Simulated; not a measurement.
## Electronic structure of AlH$_{5}$O$_{2}$Si···H$_{2}$ in real space

```xyz
11

Al   -0.0222    0.5666   -0.2947
H    -0.0320   -0.3063    2.3224
O     1.4459   -0.2151   -0.6574
Si    2.3880   -1.4159   -1.2932
H     1.5417   -2.4615   -1.9471
H     3.3252   -0.8540   -2.3094
H     3.1831   -2.0596   -0.2059
H    -1.4256    0.0472   -0.7832
O    -0.0163    2.0400    0.6436
H     0.7724    2.5399    0.8810
H    -0.0516    0.3852    2.1215
```

Not at a stationary point (largest force 1.8 eV/Å).

All numbers below come from RKS r2SCAN/def2-SVP.

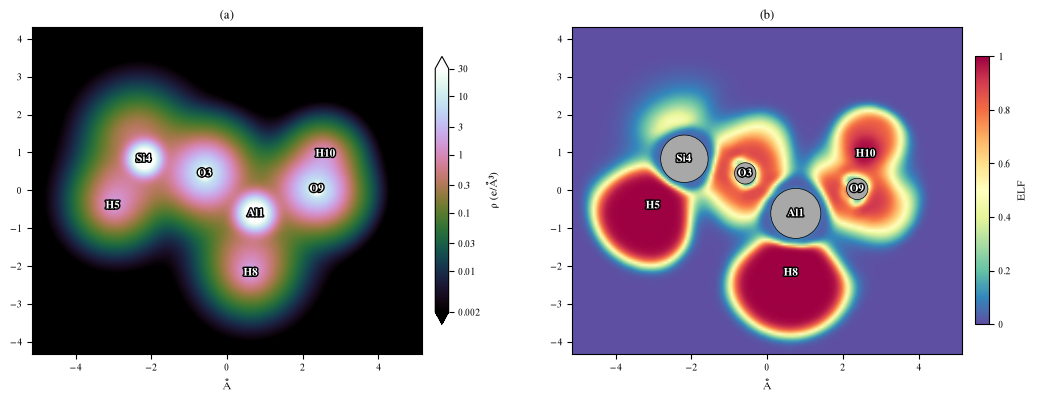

Figure 1. (a) total electron density; (b) ELF on the plane of atoms O3, Al1 and H8. Grey discs cover the atomic cores in the ELF map.

### What does the map show?

The section cuts through Al, O, Si and H sites.
Al1···H10 (2.43 Å): the density falls to about 0.58 e/Å³ on the way; the ELF climbs to about 1 towards the hydrogen.
Si–O (1.65 Å): the density is about 1.1 e/Å³ at the midpoint; the ELF peaks at about 0.85 between the atoms: a shared but strongly polarised pair.
Al–O (1.70 Å): ρ at the midpoint is about 0.8 e/Å³; the ELF peaks at about 0.85 in the valence shell of O, 0.6 Å from its nucleus, and is about 0.40 at the midpoint.
Al–O (1.75 Å): ρ at the midpoint is about 0.76 e/Å³; the ELF peaks at about 0.90 in the valence shell of O, 0.6 Å from its nucleus, and is about 0.35 at the midpoint.
O–H (0.96 Å): the density is about 3.6 e/Å³ at the midpoint; the ELF climbs to about 1 towards the hydrogen: an ordinary covalent bond to hydrogen.
The ELF also peaks beside O9 and O3, away from the bonds: lone-pair regions.

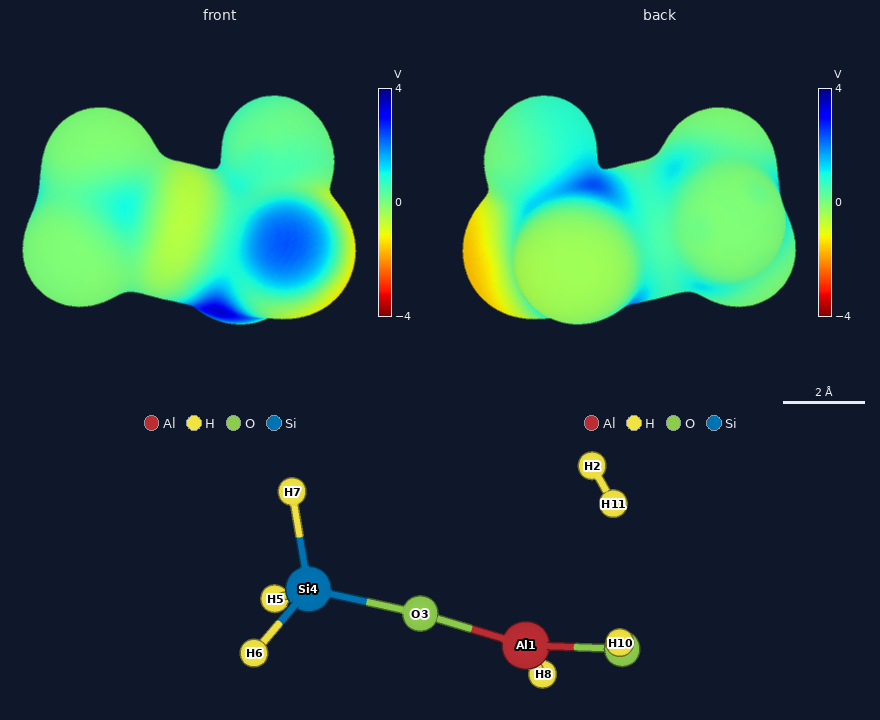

Figure 2. The molecular electrostatic potential painted on the density surface at 0.002 e/bohr³, seen from the front and from behind; red is negative and blue positive. The bare structure is drawn below in the same view.

### Which sites attract a positive test charge, and which a negative one?

A positive charge is drawn to the negative regions and a negative charge to the positive ones. The most negative region (about −1.6 V) lies over O9, the most positive (about +3.1 V) over Al1. O9 is a likely acceptor of a hydrogen bond.

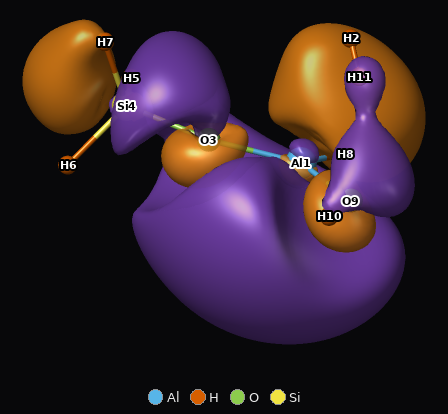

Figure 3. The LUMO at ±0.05 Å⁻³ᐟ² (orange and purple are the two phases), seen at a tilt.

### Describe this orbital and give its energy.

By Hirshfeld shares it lies mainly on Al1 (about 60 %), Si4 (about 10 %), O3 (about 10 %), O9 (about 5 %) and H8 (about 5 %). Its energy is −0.55 eV.

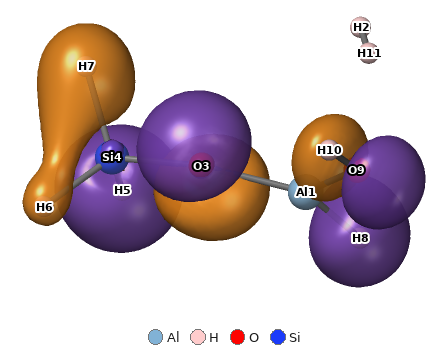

Figure 4. The HOMO−1 at ±0.1 Å⁻³ᐟ² (orange and purple are the two phases), seen at a tilt.

### Describe this orbital and give its energy.

By Hirshfeld shares it lies mainly on O3 (about 35 %), Si4 (about 15 %), H5 (about 15 %), O9 (about 15 %) and H8 (about 5 %). Its energy is −7.48 eV.

Cost: the r2SCAN/def2-SVP relaxation behind this (11 atoms in its input) took 16 s of wall time on 4 threads of Arm Neoverse V1, with a peak memory of 0.17 GiB. Command: `dft run input.yaml --threads 4 --pin off --max-ram 5120MiB --backend cpu --events-out ev --progress --plain --runs-dir out`. The host was shared, so the time is rough. The program was a development build.
